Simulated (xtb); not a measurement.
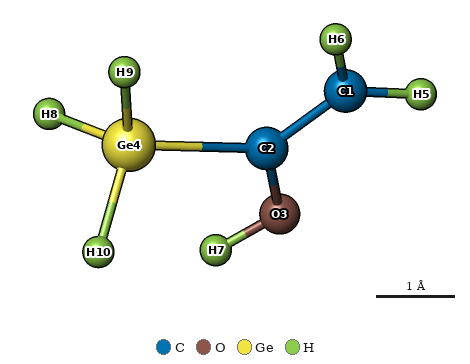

*The input geometry (ball-and-stick view, seen at a tilt; atoms are numbered from 1 in the order of the input). Sticks mark near contacts.*

Bond lengths as drawn: C–C 1.33 Å, C–Ge 1.96 Å, C–H 1.08 Å, C–O 1.37 Å, Ge–H 1.49 to 1.50 Å and H–O 0.96 Å.

**Run report: C₂H₆GeO, frequency calculation**

C₂H₆GeO, computed with GFN2-xTB (xtb 6.7.1 later snapshot).

The geometry was optimised with GFN2-xTB.

**Input (mol.xyz)**
```
10
start
C     -0.992456     1.176700    -0.652178
C     -0.049991     0.245906    -0.559807
O      0.697762    -0.081364    -1.658476
Ge     0.344146    -0.716147     1.096705
H     -1.192121     1.692027    -1.576284
H     -1.582712     1.436574     0.207952
H      1.336844    -0.764862    -1.426830
H      0.163861    -2.191648     0.886894
H     -0.515771    -0.261381     2.224318
H      1.790420    -0.535804     1.457697
```

**File .CHRG**
```
0
```

**File .UHF**
```
0
```

Run as:
```bash
xtb mol.xyz --hess > mol.out
```

**Output**
```
* xtb version 6.7.1
   ID    Z sym.   atoms
    1    6 C      1, 2
    2    8 O      3
    3   32 Ge     4
    4    1 H      5-10

           -------------------------------------------------
          |                Calculation Setup                |
           -------------------------------------------------

          program call               : xtb mol.xyz --hess
          coordinate file            : mol.xyz
          omp threads                :                     1

           -------------------------------------------------
          |                 G F N 2 - x T B                 |
           -------------------------------------------------

      * Hamiltonian:
        H0-scaling (s, p, d)           1.850000    2.230000    2.230000
        zeta-weighting                 0.500000
      * Dispersion:
        s8                             2.700000
        a1                             0.520000
        a2                             5.000000
        s9                             5.000000
      * Repulsion:
        kExp                           1.500000    1.000000
        rExp                           1.000000
      * Coulomb:
        alpha                          2.000000
        third order                    shell-resolved
        anisotropic                    true
        a3                             3.000000
        a5                             4.000000
        cn-shift                       1.200000
        cn-exp                         4.000000
        max-rad                        5.000000

          ...................................................
          :                      SETUP                      :
          :.................................................:
          :  # basis functions                  28          :
          :  # atomic orbitals                  27          :
          :  # shells                           15          :
          :  # electrons                        24          :
          :  max. iterations                   250          :
          :  Hamiltonian                  GFN2-xTB          :
          :  restarted?                      false          :
          :  GBSA solvation                  false          :
          :  PC potential                    false          :
          :  electronic temp.          300.0000000     K    :
          :  accuracy                    1.0000000          :
          :  -> integral cutoff          0.2500000E+02      :
          :  -> integral neglect         0.1000000E-07      :
          :  -> SCF convergence          0.1000000E-05 Eh   :
          :  -> wf. convergence          0.1000000E-03 e    :
          :  Broyden damping             0.4000000          :
          :  net charge                          0          :
          :  unpaired electrons                  0          :
          ...................................................

 iter      E             dE          RMSdq      gap      omega  full diag
   1    -13.3550131 -0.133550E+02  0.397E+00    4.45       0.0  T
   2    -13.3748404 -0.198273E-01  0.494E+00    4.78       1.0  T
   3    -13.4157568 -0.409164E-01  0.284E+00    4.77       1.0  T
   4    -13.4141553  0.160146E-02  0.114E+00    4.81       1.0  T
   5    -13.4191726 -0.501727E-02  0.205E-01    4.81       1.0  T
   6    -13.4193898 -0.217238E-03  0.136E-01    4.79       1.0  T
   7    -13.4194171 -0.272662E-04  0.359E-02    4.79       1.0  T
   8    -13.4194175 -0.410524E-06  0.141E-02    4.79       2.2  T
   9    -13.4194175 -0.389383E-08  0.462E-03    4.79       6.8  T
  10    -13.4194175 -0.198674E-07  0.103E-03    4.79      30.6  T
  11    -13.4194175 -0.975140E-09  0.249E-04    4.79     127.2  T
  12    -13.4194175 -0.455961E-09  0.398E-05    4.79     794.3  T

   *** convergence criteria satisfied after 12 iterations ***

         #    Occupation            Energy/Eh            Energy/eV
      -------------------------------------------------------------
         1        2.0000           -0.7066975             -19.2302
       ...           ...                  ...                  ...
         6        2.0000           -0.5132554             -13.9664
         7        2.0000           -0.5016531             -13.6507
         8        2.0000           -0.4687957             -12.7566
         9        2.0000           -0.4489890             -12.2176
        10        2.0000           -0.4484713             -12.2035
        11        2.0000           -0.4147051             -11.2847
        12        2.0000           -0.3860748             -10.5056 (HOMO)
        13                         -0.2099021              -5.7117 (LUMO)
        14                         -0.1406456              -3.8272
        15                         -0.1163200              -3.1652
        16                         -0.1092111              -2.9718
        17                          0.0122036               0.3321
       ...                                ...                  ...
        27                          1.1897881              32.3758
      -------------------------------------------------------------
                  HL-Gap            0.1761727 Eh            4.7939 eV
             Fermi-level           -0.2979885 Eh           -8.1087 eV

 SCC (total)                   0 d,  0 h,  0 min,  0.004 sec
 SCC setup                      ...        0 min,  0.000 sec (  1.627%)
 Dispersion                     ...        0 min,  0.000 sec (  1.079%)
 classical contributions        ...        0 min,  0.000 sec (  0.186%)
 integral evaluation            ...        0 min,  0.001 sec ( 12.666%)
 iterations                     ...        0 min,  0.002 sec ( 58.138%)
 molecular gradient             ...        0 min,  0.001 sec ( 24.458%)
 printout                       ...        0 min,  0.000 sec (  1.556%)

         :::::::::::::::::::::::::::::::::::::::::::::::::::::
         ::                     SUMMARY                     ::
         :::::::::::::::::::::::::::::::::::::::::::::::::::::
         :: total energy             -13.278560528356 Eh    ::
         :: gradient norm              0.000026712884 Eh/a0 ::
         :: HOMO-LUMO gap              4.793904200484 eV    ::
         ::.................................................::
         :: SCC energy               -13.419412883833 Eh    ::
         :: -> isotropic ES            0.019597918625 Eh    ::
         :: -> anisotropic ES          0.002771373722 Eh    ::
         :: -> anisotropic XC          0.003466746154 Eh    ::
         :: -> dispersion             -0.005045321288 Eh    ::
         :: repulsion energy           0.140852355477 Eh    ::
         :: add. restraining           0.000000000000 Eh    ::
         :: total charge              -0.000000000000 e     ::
         :::::::::::::::::::::::::::::::::::::::::::::::::::::

           -------------------------------------------------
          |                Numerical Hessian                |
           -------------------------------------------------
step length          :   0.00500
SCC accuracy         :   0.30000
Hessian scale factor :   1.00000
frozen atoms in %    :   0.00000    0
RMS gradient         :   0.00003
estimated CPU  time      0.00 min

writing file <hessian>, containing the non-mass-weighted Hessian matrix in atomic units (Eₕ/Bohr²).

 projected vibrational frequencies (cm⁻¹)
eigval :       -0.00    -0.00    -0.00     0.00     0.00     0.00
eigval :       86.00   217.95   239.78   320.13   331.92   513.71
eigval :      561.46   571.09   721.53   774.56   829.07   846.73
eigval :      870.46   954.92  1138.93  1231.55  1374.93  1665.57
eigval :     1958.28  2026.90  2099.44  3100.17  3136.69  3515.69
           -------------------------------------------------
          |                Property Printout                |
           -------------------------------------------------

    * Orbital Energies and Occupations

         #    Occupation            Energy/Eh            Energy/eV
      -------------------------------------------------------------
         1        2.0000           -0.7066969             -19.2302
         2        2.0000           -0.6420957             -17.4723
         3        2.0000           -0.6263402             -17.0436
         4        2.0000           -0.5768193             -15.6961
         5        2.0000           -0.5503952             -14.9770
         6        2.0000           -0.5132547             -13.9664
         7        2.0000           -0.5016528             -13.6507
         8        2.0000           -0.4687954             -12.7566
         9        2.0000           -0.4489890             -12.2176
        10        2.0000           -0.4484714             -12.2035
        11        2.0000           -0.4147050             -11.2847
        12        2.0000           -0.3860745             -10.5056 (HOMO)
        13                         -0.2099019              -5.7117 (LUMO)
        14                         -0.1406455              -3.8272
        15                         -0.1163199              -3.1652
        16                         -0.1092111              -2.9718
        17                          0.0122036               0.3321
        18                          0.0305735               0.8319
        19                          0.0438623               1.1936
        20                          0.0985400               2.6814
        21                          0.1877730               5.1096
        22                          0.2583801               7.0309
        23                          0.4084100              11.1134
       ...                                ...                  ...
        27                          1.1897881              32.3758
      -------------------------------------------------------------
                  HL-Gap            0.1761725 Eh            4.7939 eV
             Fermi-level           -0.2979882 Eh           -8.1087 eV

     #   Z          covCN         q      C6AA      α(0)
     1   6          2.858    -0.120    31.031     9.131
     2   6          2.723     0.087    26.032     8.353
     3   8          1.664    -0.390    20.654     6.135
     4  32          3.732     0.082   170.174    23.418
     5   1          0.926     0.051     2.303     2.373
     6   1          0.926     0.044     2.399     2.422
     7   1          0.805     0.300     0.721     1.334
     8   1          0.938    -0.024     3.507     2.928
     9   1          0.940    -0.006     3.169     2.783
    10   1          0.938    -0.025     3.519     2.933

 Mol. C6AA /au·bohr⁶  :       1409.009811
 Mol. C8AA /au·bohr⁸  :      55145.150537
 Mol. α(0) /au        :         61.809684

Wiberg/Mayer (AO) data.
largest (>0.10) Wiberg bond orders for each atom

 ---------------------------------------------------------------------------
     #   Z sym  total        # sym  WBO       # sym  WBO       # sym  WBO
 ---------------------------------------------------------------------------
     1   6      3.986 --     2      1.852     6      0.970     5      0.970
                             3      0.116
     2   6      3.922 --     1      1.852     3      1.065     4      0.878
     3   8      2.132 --     2      1.065     7      0.892     1      0.116
     4  32      3.593 --     2      0.878    10      0.866     8      0.866
                             9      0.866
     5   1      0.997 --     1      0.970
     6   1      0.998 --     1      0.970
     7   1      0.910 --     3      0.892
     8   1      0.999 --     4      0.866
     9   1      1.000 --     4      0.866
    10   1      0.999 --     4      0.866
 ---------------------------------------------------------------------------

Topologies differ in total number of bonds
Writing topology from bond orders to xtbtopo.mol

molecular dipole:
                 x           y           z       tot (Debye)
 q only:        0.182      -0.300       0.368
   full:        0.222      -0.337       0.365       1.383
molecular quadrupole (traceless):
Molecule has the following symmetry elements: (sigma)
It seems to be the Cs point group
                xx          xy          yy          xz          yz          zz
 q only:        1.554      -1.810       0.642      -0.765       1.262      -2.196
  q+dip:        2.369      -2.859       1.103      -0.956       1.760      -3.472
   full:        2.228      -2.232       0.954      -0.996       1.875      -3.182

           -------------------------------------------------
          |               Frequency Printout                |
           -------------------------------------------------
 projected vibrational frequencies (cm⁻¹)
eigval :       -0.00    -0.00    -0.00     0.00     0.00     0.00
eigval :       86.00   217.95   239.78   320.13   331.92   513.71
eigval :      561.46   571.09   721.53   774.56   829.07   846.73
eigval :      870.46   954.92  1138.93  1231.55  1374.93  1665.57
eigval :     1958.28  2026.90  2099.44  3100.17  3136.69  3515.69
 reduced masses (amu)
    1:      2.96    2:     11.03    3:      9.81    4:      9.14    5:      6.28    6:      7.49
    7:      1.08    8:      2.82    9:      1.33   10:      4.27   11:      1.54   12:      1.28
   13:      1.58   14:      3.00   15:      1.11   16:      1.04   17:      1.02   18:      1.27
   19:      1.02   20:      1.91   21:      1.67   22:      2.00   23:      1.12   24:      6.94
   25:      1.01   26:      1.02   27:      1.02   28:      1.05   29:      1.11   30:      1.07
 IR intensities (km·mol⁻¹)
    1:      0.26    2:      0.13    3:      0.01    4:      0.28    5:      0.19    6:      0.08
    7:      1.09    8:      4.81    9:     98.53   10:      6.14   11:      0.01   12:     81.42
   13:    118.46   14:      8.01   15:      2.15   16:    406.60   17:     85.42   18:     69.07
   19:    123.82   20:     62.30   21:     23.20   22:    268.75   23:      1.07   24:     37.63
   25:    192.83   26:    498.40   27:    421.68   28:      9.70   29:     32.46   30:     25.45
 Raman intensities (Ä⁴*amu⁻¹)
    1:      0.00    2:      0.00    3:      0.00    4:      0.00    5:      0.00    6:      0.00
    7:      0.00    8:      0.00    9:      0.00   10:      0.00   11:      0.00   12:      0.00
   13:      0.00   14:      0.00   15:      0.00   16:      0.00   17:      0.00   18:      0.00
   19:      0.00   20:      0.00   21:      0.00   22:      0.00   23:      0.00   24:      0.00
   25:      0.00   26:      0.00   27:      0.00   28:      0.00   29:      0.00   30:      0.00
 output can be read by thermo (or use thermo option).
 writing <g98.out> molden fake output.
 recommended (thermochemical) frequency scaling factor: 1.0
           -------------------------------------------------
          |             Thermodynamic Functions             |
           -------------------------------------------------

cs  symmetry found (for desy threshold:  0.10E+00) used in thermo

          ...................................................
          :                      SETUP                      :
          :.................................................:
          :  # frequencies                          24      :
          :  # imaginary freq.                       0      :
          :  linear?                             false      :
          :  only rotor calc.                    false      :
          :  symmetry                               cs      :
          :  rotational number                       1      :
          :  scaling factor                  1.0000000      :
          :  rotor cutoff                   50.0000000 cm⁻¹ :
          :  imag. cutoff                  -20.0000000 cm⁻¹ :
          :.................................................:

    mode    ω/cm⁻¹     T·S(HO)/kcal·mol⁻¹    T·S(FR)/kcal·mol⁻¹   T·S(vib)
   ------------------------------------------------------------------------
       1     86.00    -1.11777 ( 89.75%)    -0.89550 ( 10.25%)    -1.09498
       2    217.95    -0.58917 ( 99.72%)    -0.62026 (  0.28%)    -0.58926
       3    239.78    -0.53802 ( 99.81%)    -0.59200 (  0.19%)    -0.53812
   ------------------------------------------------------------------------

   temp. (K)  partition function   enthalpy   heat capacity  entropy
                                   cal/mol     cal/K/mol   cal/K/mol   J/K/mol
 298.15  VIB   14.9                 2275.211     16.381     12.919
         ROT  0.110E+06              888.727      2.981     26.056
         INT  0.164E+07             3163.939     19.362     38.975
         TR   0.396E+26             1481.212      4.968     40.229
         TOT                        4645.1512    24.3296    79.2039   331.3890

       T/K    H(0)-H(T)+PV         H(T)/Eh          T*S/Eh         G(T)/Eh
   ------------------------------------------------------------------------
    298.15    0.740252E-02    0.736687E-01    0.376323E-01    0.360364E-01
   ------------------------------------------------------------------------

         :::::::::::::::::::::::::::::::::::::::::::::::::::::
         ::                  THERMODYNAMIC                  ::
         :::::::::::::::::::::::::::::::::::::::::::::::::::::
         :: total free energy         -13.242524161357 Eh   ::
         ::.................................................::
         :: total energy              -13.278560528361 Eh   ::
         :: zero point energy           0.066266167719 Eh   ::
         :: G(RRHO) w/o ZPVE           -0.030229800716 Eh   ::
         :: G(RRHO) contrib.            0.036036367003 Eh   ::
         :::::::::::::::::::::::::::::::::::::::::::::::::::::

           -------------------------------------------------
          | TOTAL ENERGY              -13.278560528361 Eh   |
          | TOTAL ENTHALPY            -13.204891840959 Eh   |
          | TOTAL FREE ENERGY         -13.242524161357 Eh   |
          | GRADIENT NORM               0.000026718212 Eh/α |
          | HOMO-LUMO GAP               4.793898684123 eV   |
           -------------------------------------------------

------------------------------------------------------------------------
------------------------------------------------------------------------
 total:
 *  cpu-time:     0 d,  0 h,  0 min,  0.185 sec
 * ratio c/w:     1.000 speedup
 SCF:
 *  cpu-time:     0 d,  0 h,  0 min,  0.004 sec
 * ratio c/w:     1.000 speedup
 analytical hessian:
 *  cpu-time:     0 d,  0 h,  0 min,  0.173 sec
 * ratio c/w:     1.000 speedup
```

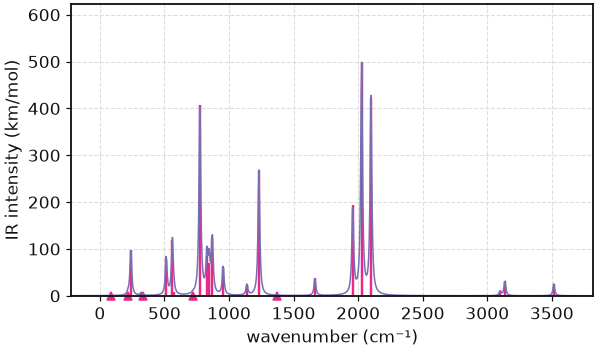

*Harmonic infrared spectrum, unscaled: sticks (degenerate modes added up, dark ones marked on the axis) with a Lorentzian envelope of 16 cm⁻¹ full width, scaled to the tallest stick.*

24 modes from 86 to 3516 cm⁻¹, none imaginary. The strongest line is at 2027 cm⁻¹ (498 km/mol).

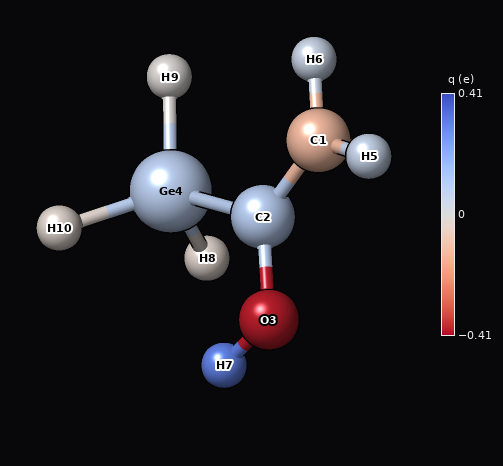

*Mulliken charges, as the colour of each atom (ball-and-stick view, seen at a tilt; atoms are numbered from 1 in the order of the input).*

By element: C −0.12 to +0.09, O −0.39, Ge +0.08 and H −0.02 to +0.30 e.

**Summary**

- outcome: converged
- electrons treated: 24
- total energy: −13.278561 hartree
- dispersion energy: −0.005045 hartree
- basis functions: 28
- HOMO: −10.51 eV
- LUMO: −5.71 eV
- zero-point energy: 0.066266 hartree
- dipole moment: 1.38 D
- wavenumbers, lowest and highest: 86 and 3516 cm⁻¹
- hardware: 1 thread of Arm Neoverse V1, 24 GiB of memory available, shared host
- peak memory: 0.074 GiB
